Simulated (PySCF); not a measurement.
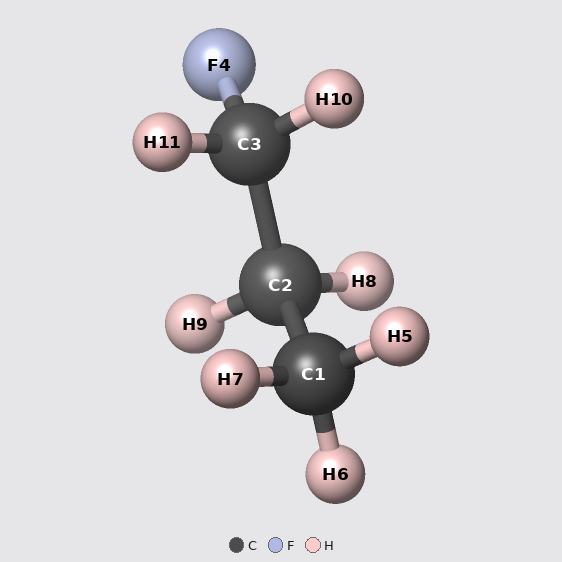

The computed structure is the end point of a GFN2-xTB optimisation. No frequency run is at hand to confirm it as a minimum. Properties computed with B3LYP/pcJ-1 indirect spin-spin coupling, non-relativistic, gas phase (PySCF 2.14.0). Isotopes: 13C, 19F, 1H.

Give the spin–spin coupling constants of these pairs, with the number of bonds between them: C3/F4, C2/F4, F4/H10, F4/H11, C1/F4, F4/H9, F4/H8.

```tsv
pair	bonds apart	J (Hz)
C3, F4	1	−224.1
C2, F4	2	17.5
F4, H10	2	52.7
F4, H11	2	52.7
C1, F4	3	11.4
F4, H9	3	7.8
F4, H8	3	7.6
```

Density functionals are unreliable for couplings to fluorine, so those rows may be far off.

Timing: the B3LYP/pcJ-1 indirect spin-spin coupling run behind this (11 atoms in its input) needed 12 s of wall time on one thread (processor not recorded).
